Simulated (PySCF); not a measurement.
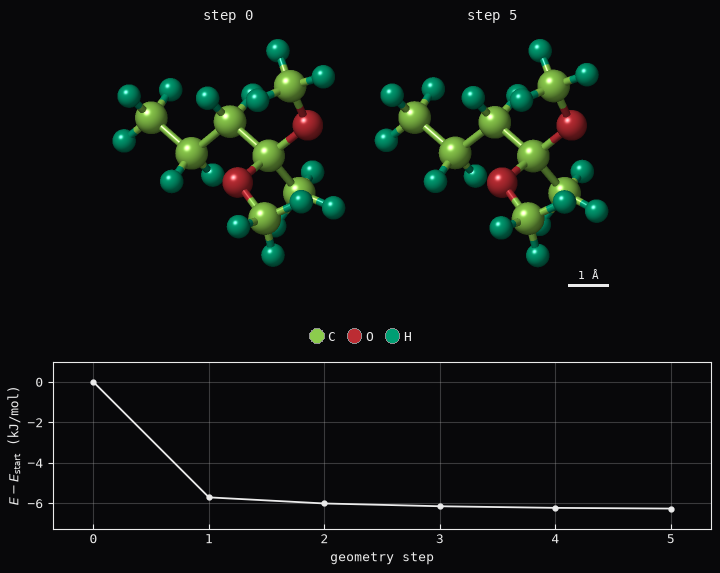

First and last geometry of a relaxation of C7H16O2, with the history of the run. The picture is a ball-and-stick view, seen from a free direction.

The start comes from GFN2-xTB.

Computed with PBE0-D3(BJ)/def2-SVP geometry optimisation, gas phase in PySCF. 

Read the history and describe the run.

It converged. The atom that moves furthest after the best rigid fit is an H atom (0.16 Å). Largest moves by element: H 0.16 Å, C 0.04 Å, O 0.02 Å. Among the contacts that change: C–H 1.086 → 1.098 Å, C–C 1.539 → 1.528 Å, C–O 1.412 → 1.401 Å. Over 5 geometry steps the energy falls by 6.26 kJ/mol. The run took about 6 core-minutes on a shared host.
